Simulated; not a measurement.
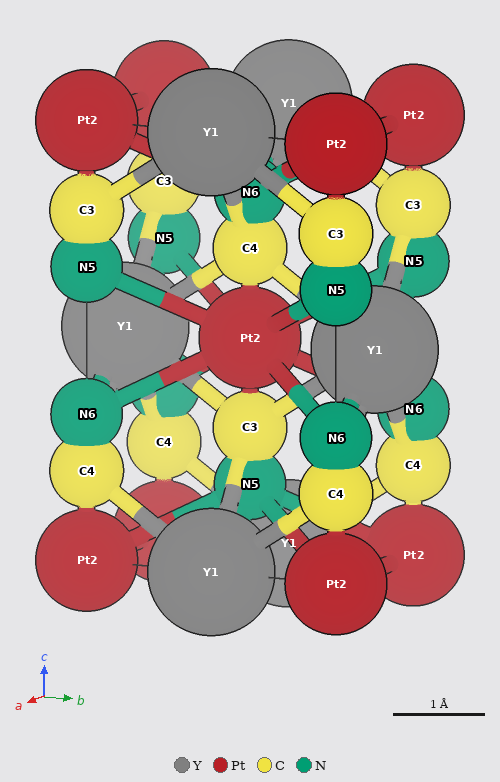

**Figure 1.** The structure (ball-and-stick view of the cell 2 times as large as that of the calculation, set on its symmetry axes, seen at an oblique angle; atoms are numbered from 1 in the order of the input). An atom can appear more than once, as a periodic image.

## Single-point calculation, with input and output: YPtC$_{2}$N$_{2}$

YPtC$_{2}$N$_{2}$ (Immm, 6 atoms in the cell), computed with DFT, PBE, plane waves, PAW, no spin polarisation.

The structure was made by a generator, so it may or may not be a known phase. Some settings of this run were made unusual or wrong on purpose. Figures and captions count atoms from 1; the log counts them from 0 in places.

## Log
```
Engine: dft, x86_64-unknown-linux-gnu
Pseudopotentials: kind: paw
Pseudopotential: Y, paw, valence charge 11, recommended cutoff 420 eV (normal), Y.paw
Pseudopotential: Pt, paw, valence charge 18, recommended cutoff 420 eV (normal), Pt.paw
Pseudopotential: C, paw, valence charge 4, recommended cutoff 420 eV (normal), C.paw
Pseudopotential: N, paw, valence charge 5, recommended cutoff 420 eV (normal), N.paw
Functional definition: PBE
  parameter kappa = 0.804
  parameter beta = 0.06672455060314922
  exchange = pbe_x(kappa = kappa, mu = beta*pi^2/3)
  correlation = pbe_c(beta = beta)
Crystal: 6 atoms, lattice volume = 14.672 Å³
Basis set: ecut = 420 eV, 279 PW (Γ), exchange–correlation on 48×48×48 points (8 copies of the dense FFT grid, shifted against one another)
Bands: 30, of which v1, the nominal top of the filled ones, is band 24 counted from 1 (23 counted from 0)
Symmetry: 8 space group operations
Space group: Immm (ITA 71), of the structure as read, at distance tolerance 2.4e-5 Å
k-points: 280 of 1728
Non-local potential: Y, projectors of the file, l = 0: 3, l = 1: 2, l = 2: 2, l = 3: 1
Non-local potential: Pt, projectors of the file, l = 0: 3, l = 1: 2, l = 2: 2, l = 3: 1
Non-local potential: C, projectors of the file, l = 0: 2, l = 1: 2, l = 2: 1
Non-local potential: N, projectors of the file, l = 0: 2, l = 1: 2, l = 2: 1
PAW form: soft (Blöchl's): semilocal exchange-correlation on the pseudo side does not see the compensation charge
PAW one-centre angular grid: Y, 590 points (default); XC on 64 Gauss nodes
PAW one-centre angular grid: Pt, 590 points (default); XC on 64 Gauss nodes
PAW one-centre angular grid: C, 110 points (default); XC on 64 Gauss nodes
PAW one-centre angular grid: N, 110 points (default); XC on 64 Gauss nodes
Initial density: superposition of atomic densities (neutral atoms: chi_scale 0, normalization atom), corrected by the library's trained network
Initial wavefunctions: pseudopotential atomic-orbital guess
Functional: x = pbe(κ = 0.804, μ = 0.2195149727645171), c = pbe(β = 0.06672455060314922)
SCF iter   1: F=—  HF=-24685.193383 eV  |F-HF|=—  |Δ(HF+E_count)|=         —  Δρ=8.31e0  dr2=1.09e4  ethr=1.77e-3  ⟨swp⟩=87.8  Hψ=362696  notcnv=12  defer=1026
preconditioner: auto → none  [metal: Δε(μ)=0.073 eV  Ē_g=42.342 eV  σ=0.100 eV  W_gap=0.35  n_scr=6 (ndim 8)  ℏωp=49.3 eV  f_vac=0.366  D(μ)=0.30/eV (n_scr^D=0)  sad-step TF]
SCF iter   2: F=—  HF=-21079.028115 eV  |F-HF|=—  |Δ(HF+E_count)|=    3.61e3  Δρ=6.22e0  dr2=6.61e3  ethr=1.77e-3  ⟨swp⟩=17.7  Hψ=80841  notcnv=0  defer=1735
preconditioner: auto → LDOS  [metal: Δε(μ)=0.066 eV  Ē_g=41.158 eV  σ=0.100 eV  W_gap=0.35  n_scr=6 (ndim 8)  ℏωp=51.5 eV  f_vac=0.282  D(μ)=0.78/eV (n_scr^D=6)  β→1.0]
SCF iter   3: F=—  HF=-17325.000872 eV  |F-HF|=—  |Δ(HF+E_count)|=    3.75e3  Δρ=2.23e0  dr2=3.54e2  ethr=1.77e-3  ⟨swp⟩=19.6  Hψ=135914  notcnv=0  defer=797
SCF iter   4: F=—  HF=-17254.406341 eV  |F-HF|=—  |Δ(HF+E_count)|=    7.06e1  Δρ=1.19e0  dr2=2.27e2  ethr=1.77e-3  ⟨swp⟩=11.5  Hψ=58909  notcnv=0  defer=451
SCF iter   5: F=—  HF=-17194.745386 eV  |F-HF|=—  |Δ(HF+E_count)|=    5.97e1  Δρ=5.31e-1  dr2=3.88e1  ethr=1.77e-3  ⟨swp⟩=13.7  Hψ=64721  notcnv=0  defer=718
SCF iter   6: F=—  HF=-17181.773263 eV  |F-HF|=—  |Δ(HF+E_count)|=    1.30e1  Δρ=2.36e-1  dr2=9.41e0  ethr=1.77e-3  ⟨swp⟩=9.2  Hψ=34477  notcnv=0  defer=532
SCF iter   7: F=—  HF=-17178.093239 eV  |F-HF|=—  |Δ(HF+E_count)|=    3.68e0  Δρ=1.97e-2  dr2=4.70e-2  ethr=1.77e-3  ⟨swp⟩=9.1  Hψ=32492  notcnv=0  defer=506
SCF iter   8: F=—  HF=-17178.085775 eV  |F-HF|=—  |Δ(HF+E_count)|=   7.46e-3  Δρ=1.05e-2  dr2=1.72e-2  ethr=1.00e-4  ⟨swp⟩=4.0  Hψ=19536  notcnv=0  defer=392
SCF iter   9: F=—  HF=-17178.079251 eV  |F-HF|=—  |Δ(HF+E_count)|=   6.52e-3  Δρ=5.31e-4  dr2=1.40e-5  ethr=3.65e-5  ⟨swp⟩=3.0  Hψ=16144  notcnv=0  defer=378
SCF iter  10: F=—  HF=-17178.079277 eV  |F-HF|=—  |Δ(HF+E_count)|=   2.56e-5  Δρ=1.62e-4  dr2=1.94e-6  ethr=2.98e-8  ⟨swp⟩=4.5  Hψ=22961  notcnv=0  defer=358
SCF iter  11: F=-17178.079276 eV  HF=-17178.079276 eV  |F-HF|=1.92e-8  |Δ(HF+E_count)|=   7.73e-7  Δρ=1.72e-5  dr2=2.57e-8  ethr=2.13e-10  ⟨swp⟩=23.6  Hψ=91117  notcnv=0
SCF 1 converged in 11 iterations: F = -17178.079276 eV  dr2 = 2.57e-8
  greatest PAW one-centre occupation: 1.751 electrons in one spin orbital (limit 2), on the Pt atom at site 1 (counted from 0), in its partial waves of l = 1
```

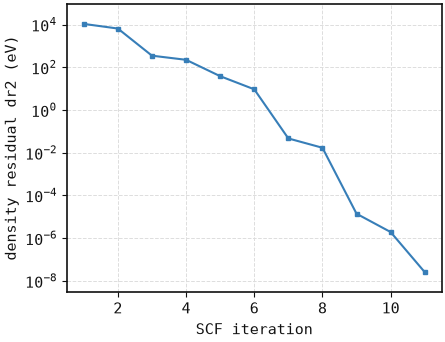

**Figure 2.** Convergence of the self-consistent field: density residual dr2 against the SCF iteration. The residual falls at every step.

```
SCF converged after 11 iterations
Free energy (F): -17178.079276 eV
Harris-Foulkes:  -17178.079276 eV  (|F-HF|=1.92e-8)
Internal energy: -17178.074479 eV  (E = F + TS)
E sigma→0 (E₀):  -17178.076878 eV
Entropy (-TS):   -0.004798 eV (-0.800 meV/atom)
Fermi energy:    74.533871 eV
--- Per-component energies (eV) ---
  E_band       = 1772.869933
  E_kinetic    = 2091.658711
  E_local      = -459.428500  (includes V_loc(G=0)·N_el)
  E_nonlocal   = 733.828732
  E_hartree    = 466.791709
  E_xc         = -771.184024
  E_vxc        = -931.154476  (∫ρ·V_xc dr)
  E_paw        = -12893.076643  (= ΣΔE_a)
  E_vpaw       = -595.614492  (= ΣTr[D̂ρ^β])
  E_aug_tail   = 0.000527  (compensation charges beyond the density's cutoff)
  E_ewald      = -6346.664990
  E_smearing   = -0.004798  (= −TS)
  E_closure    = -0.000000  (closes the sum)
  Σ components = -17178.079276   (vs F -17178.079276, Δ=0.00e0)
--- Forces (eV/Å), atoms counted from 1 ---
  atom   1  Y      0.00000000     0.00000000     0.00000000
  atom   2  Pt     0.00000000     0.00000000     0.00000000
  atom   3  C      0.00000000     0.00000000   141.89362301
  atom   4  C      0.00000000     0.00000000  -141.89362301
  atom   5  N      0.00000000     0.00000000  -311.25035299
  atom   6  N      0.00000000     0.00000000   311.25035299
  max |Σ_I F_I| component: 0.00e0 eV/Å
--- Stress (GPa, compression-positive) ---
     4772.416786       0.000000       0.000000
        0.000000    5507.148528       0.000000
        0.000000       0.000000   14163.394129
  P = ⅓ Tr σ = 8147.6531 GPa (81476.531 kbar)
--- Band table (eV; the first three rows and the last of 280) ---
  k-point 0: bands = ["-43.9565", "-5.4752", "-1.7011", "7.3705", "9.7345", "28.5136", "30.1368", "32.2044", "39.0326", "40.3118", "41.0049", "42.4602", "45.6274", "46.4114", "54.3811", "56.8743", "57.2382", "58.3195", "58.8194", "59.6909", "64.0743", "64.9528", "67.0069", "73.8422", "74.8306", "77.1553", "79.8251", "81.5250", "81.7390", "86.8249"]
  k-point 1: bands = ["-43.8976", "-5.4245", "-1.7636", "6.6833", "10.3870", "27.8219", "31.3429", "32.4409", "37.1510", "39.6534", "40.0192", "43.7164", "46.2108", "46.6033", "53.2475", "56.0471", "57.1254", "58.0868", "58.5971", "60.4757", "65.3126", "65.6301", "68.5381", "73.1384", "75.8353", "78.5364", "80.3498", "81.1767", "81.1858", "85.3800"]
  k-point 2: bands = ["-43.7350", "-5.2838", "-1.8718", "5.0823", "12.0331", "27.0973", "32.4464", "33.5483", "34.2207", "38.1559", "38.4914", "45.5264", "46.0238", "46.7267", "52.0929", "54.1117", "56.4400", "57.5633", "57.9880", "63.2013", "68.1127", "68.1968", "70.3101", "72.5562", "75.6267", "78.5625", "81.0030", "81.7159", "83.0248", "83.5703"]
  k-point 279: bands = ["-43.9388", "-5.6468", "-1.9754", "7.2665", "10.4994", "24.2146", "36.0830", "38.3147", "39.9244", "40.5879", "42.4056", "43.5173", "44.1711", "44.5616", "49.1831", "50.2818", "52.5630", "54.9125", "56.6240", "56.9036", "64.4322", "70.4326", "70.6504", "72.7723", "79.4194", "80.6346", "82.3127", "83.9735", "84.3389", "84.9040"]
```

This output came from the following input.

## Input
```yaml
crystal:
  lattice:
    - [-0.95364554, 1.54847206, 2.48399047]
    - [0.95364554, -1.54847206, 2.48399047]
    - [0.95364554, 1.54847206, -2.48399047]
  atoms:
    - { symbol: "Y", position: [0.5, 0.0, 0.5] }
    - { symbol: Pt, position: [0.0, 0.0, 0.0] }
    - { symbol: C, position: [0.7959620549, 0.7959620549, 0.0] }
    - { symbol: C, position: [0.2040379451, 0.2040379451, 0.0] }
    - { symbol: "N", position: [0.6678640303, 0.6678640303, 0.0] }
    - { symbol: "N", position: [0.3321359697, 0.3321359697, 0.0] }
basis:
  ecutwfc: 420
kpoints:
  mp_grid: { grid: [12, 12, 12] }
hamiltonian:
  xc: pbe
scf:
  occupations: { method: gaussian, width: 0.1 }
  max_iter: 50
output:
  forces: true
  eigenvalues: true
  stress: true
```

Launch command:
```bash
dft run input.yaml --threads 1 --pin off --max-ram 2560MiB --backend cpu --events-out ev --progress --plain --runs-dir out
```

## Outcome

- outcome: converged
- space group (tolerance 0.01 Å): Immm (71)
- electrons treated: 47
- free energy: −17178.0793 eV
- Fermi energy: 74.534 eV
- gap on the k-point mesh: none (metallic)
- pressure: 8147.65 GPa
- largest force (length of the vector): 311.250 eV/Å
- hardware: 1 thread of AMD EPYC (Zen 3), 16 GiB of memory available, shared host
- wall time: 27 s
- peak memory: 0.45 GiB

## Diagnosis

This input holds a deliberate fault: a lattice far too small (`crystal.lattice`). The atoms are squeezed together and the pressure is enormous. The run converged all the same; its numbers are those of the faulty input and shouldn't be used.
